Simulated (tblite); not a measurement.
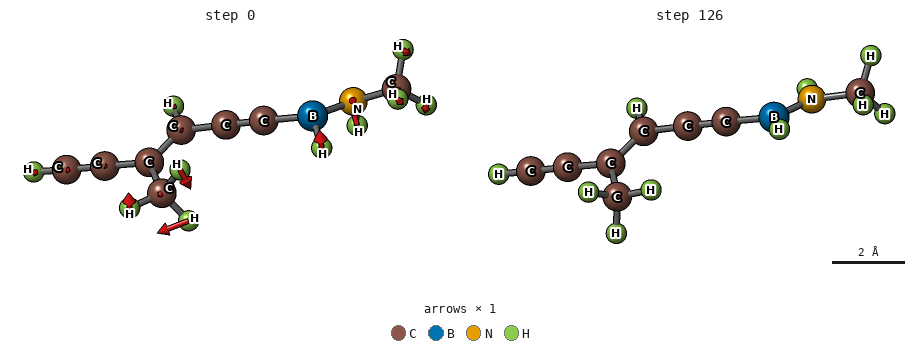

The structure of C$_{8}$H$_{10}$BN before (left) and after (right) a relaxation, at one scale. The red arrows give the displacements, at their true length.

A ball-and-stick model, seen from a free direction.

Theory: tblite 0.8.0, GFN2-xTB geometry optimisation, gas phase. 

### Describe what moved and what it gained.

The atom that moves furthest after the best rigid fit is an H atom (1.07 Å). Largest moves by element: H 1.07 Å, N 0.18 Å, C 0.17 Å, B 0.06 Å. Among the contacts that change: B–N 1.518 → 1.385 Å, C–C 1.439 → 1.403 Å, C–H 1.128 → 1.095 Å, B–C 1.547 → 1.514 Å. Bond angles that change, for instance: B–N–C 114.7° → 127.7°, B–N–H 110.4° → 120.0°, C–B–H 114.0° → 121.1°. Groups turn about C–C by about 40°. Over 126 geometry steps the energy falls by 1.634 eV. The run took 1.7 s on 1 thread of Intel(R) Xeon(R) Processor @ 2.70GHz, with other jobs on the host.
